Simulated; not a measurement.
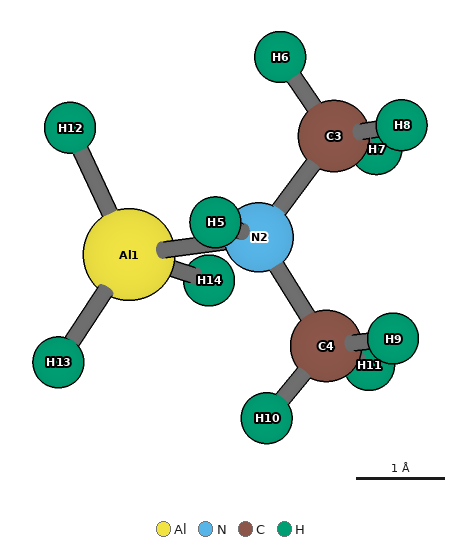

**Figure 1.** The structure as given in the input (ball-and-stick view, seen at a tilt; atoms are numbered from 1 in the order of the input). Sticks mark near contacts.

# C₂H₁₀AlN: a changed input and its effect

System: C₂H₁₀AlN (Al(NHMe2)H3).
Method of run A: RKS PBE0-D4/def2-SVP.

The geometry comes from this level: r2SCAN-D4/def2-SVP. Text and figures count atoms from 1; the logs count them from 0 in places.

**Input file, run A**
```yaml
crystal:
  periodic: [false, false, false]
  atoms:
    - {symbol: Al, position_ang: [0.158911, 0.306573, -1.798824]}
    - {symbol: N, position_ang: [0.170561, 0.314113, 0.264843]}
    - {symbol: C, position_ang: [0.957286, -0.808414, 0.806909]}
    - {symbol: C, position_ang: [-1.199518, 0.345931, 0.808160]}
    - {symbol: H, position_ang: [0.638510, 1.188852, 0.522156]}
    - {symbol: H, position_ang: [1.978641, -0.765997, 0.404315]}
    - {symbol: H, position_ang: [0.495149, -1.751445, 0.479351]}
    - {symbol: H, position_ang: [0.989579, -0.786719, 1.909889]}
    - {symbol: H, position_ang: [-1.198460, 0.396209, 1.910660]}
    - {symbol: H, position_ang: [-1.734664, 1.213199, 0.397237]}
    - {symbol: H, position_ang: [-1.724265, -0.566876, 0.489789]}
    - {symbol: H, position_ang: [1.741682, 0.320010, -2.084095]}
    - {symbol: H, position_ang: [-0.648084, 1.671755, -2.067845]}
    - {symbol: H, position_ang: [-0.625318, -1.077170, -2.042535]}
basis:
  gaussian: {orbitals: def2-SVP, initial_orbitals: start.molden}
hamiltonian: {xc: pbe0, dispersion: d4}
scf: {omitted_lower_state_checks: [starts]}
output: {orbitals: {seedname: orbitals}}
```

Command:
```bash
dft run in.yaml --threads 4 --pin off --events-out ev --progress --plain --max-ram 3916MiB
```

Hardware: 4 threads of Arm Neoverse V2, 23 GiB of memory available, shared host.

**Output (run A)**
```
Functional definition: PBE0
  parameter a = 0.25
  parameter kappa = 0.804
  parameter beta = 0.06672455060314922
  exchange = (1 - a)*pbe_x(kappa = kappa, mu = beta*pi^2/3) + a*exact_x
  correlation = pbe_c(beta = beta)
these checks for a lower state are left out or cut short: starts
1294 factors; their error is unknown
mean field evaluation 1: about -10311.4914 eV, gradient 5.5e0 eV
mean field evaluation 2: about -10311.5729 eV, gradient 5.9e-2 eV
mean field evaluation 4: about -10311.6479 eV, gradient 1.5e-4 eV
mean field -10311.64791470 eV, -378.9460713793 hartree, gradient 1.1e-5 eV, S^2 0.000000; 0 other end points of the search recorded, 0 dependent functions left out
reference -10311.64794724 eV, -378.9460725751 hartree; 21, 21 occupied and 89, 89 virtual orbitals, 1294 factors
Total energy: -10311.87138053 eV, -378.9542835969 hartree
Checks for a lower state left out: starts
```

The input of run B differs as follows (lines with − go, lines with + come):
```diff
-hamiltonian: {xc: pbe0, dispersion: d4}
+hamiltonian: {xc: pbe, dispersion: d4}
```

What does this change do to the results?

The total energies belong to different models, so their difference says nothing on which is more stable or more accurate. The HOMO goes from −7.30 to −6.02 eV. The LUMO goes from 0.52 to −0.33 eV.

**Output (run B)**
```
Functional definition: PBE
  parameter kappa = 0.804
  parameter beta = 0.06672455060314922
  exchange = pbe_x(kappa = kappa, mu = beta*pi^2/3)
  correlation = pbe_c(beta = beta)
these checks for a lower state are left out or cut short: starts
1261 factors; their error is unknown
mean field evaluation 1: about -10310.0458 eV, gradient 7.4e0 eV
mean field evaluation 2: about -10310.1960 eV, gradient 1.2e-1 eV
mean field evaluation 4: about -10310.1221 eV, gradient 2.7e-4 eV
mean field -10310.12213806 eV, -378.8900001220 hartree, gradient 7.6e-6 eV, S^2 0.000000; 0 other end points of the search recorded, 0 dependent functions left out
reference -10310.12218068 eV, -378.8900016883 hartree; 21, 21 occupied and 89, 89 virtual orbitals, 1261 factors
Total energy: -10310.38790377 eV, -378.8997668318 hartree
Checks for a lower state left out: starts
```

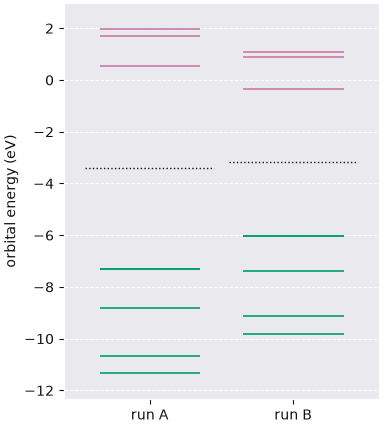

**Figure 2.** The five highest filled and three lowest empty orbital energies of the two runs; the dotted lines part filled from empty levels. The HOMO–LUMO gap is 7.82 eV in run A and 5.69 eV in run B.

**The two runs side by side**

```csv
quantity,run A,run B
outcome,converged,converged
total energy (hartree),−378.954284,−378.899767
HOMO (eV),−7.30,−6.02
LUMO (eV),0.52,−0.33
basis functions,110,110
wall time (shared host),1 s,0.85 s
```
